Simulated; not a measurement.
# Bond angles in amorphous 62Al₂O₃–38TiO₂ (mol %)

Amorphous 62Al₂O₃–38TiO₂ (mol %) at 3.20 g/cm³. The cell comes from a melt at 5000 K, run with the pair potential of Pedone and co-workers (2006) and cooled to 300 K at 50 K/ps. After that cell and atoms were relaxed with PBE.

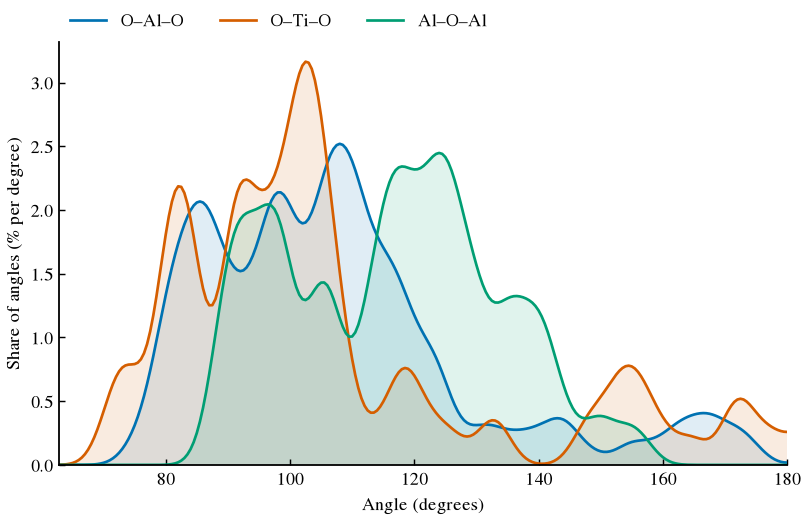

The O–Al–O angles average 107.5° with a standard deviation of 21.9°; 16 of the 30 Al atoms have four neighbours, 12 five and 2 six, counted to 2.4 Å. The O–Ti–O angles average 106.4° with a standard deviation of 26.4°; 6 of the 9 Ti atoms have five neighbours, 2 four and 1 six, counted to 2.5 Å. The Al–O–Al angles average 116.4° with a standard deviation of 17.1°. The curves are smoothed by 2.5°.

Unless a measurement is named, the values are calculated.

Cost of the run (cell relaxation, PBE, Ti3Al10O21, 102 atoms, k-mesh 1×1×1, cutoff 420 eV): 7.1 min of wall time on 4 threads of Arm Neoverse V1, shared host.
